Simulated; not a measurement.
# Complex band structure of KPbCO₃F

KPbCO₃F (space group P6̄m2, No. 187), with a = 5.315 Å and c = 4.782 Å. The states were computed for this cell by r²SCAN. Shown are waves along the normal of the (100) plane, without any component across it: on the right those that travel, on the left how fast the others decay. Energies count from the highest filled level.

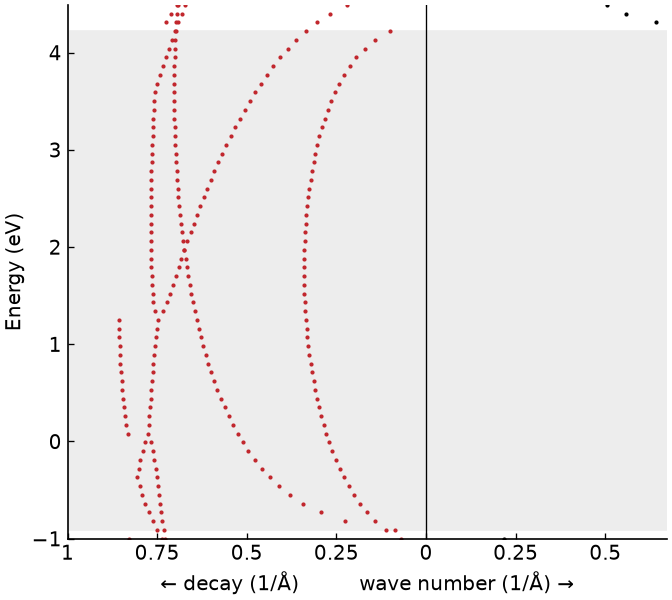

In the shaded range no wave travels along this direction; there every state dies off. The slowest one falls off by a factor e over 2.9 Å where it decays the fastest, 2.7 eV above the lower edge of that range. The chance to tunnel goes with the square of the amplitude: a layer 1.5 nm thick passes of the order of exp(−2 × 0.34 × 15) = 4 × 10⁻⁵ of the waves at that energy. The run says nothing on whether this crystal structure is the stable one.

Measured cost: 63 s on 2 threads of Intel Xeon Platinum 8259CL at 2.50GHz (Skylake/Cascade Lake), shared host (SCF and transmission, r2SCAN, KPbCO3F, 7 atoms, k-mesh 6×6×6, cutoff 500 eV).
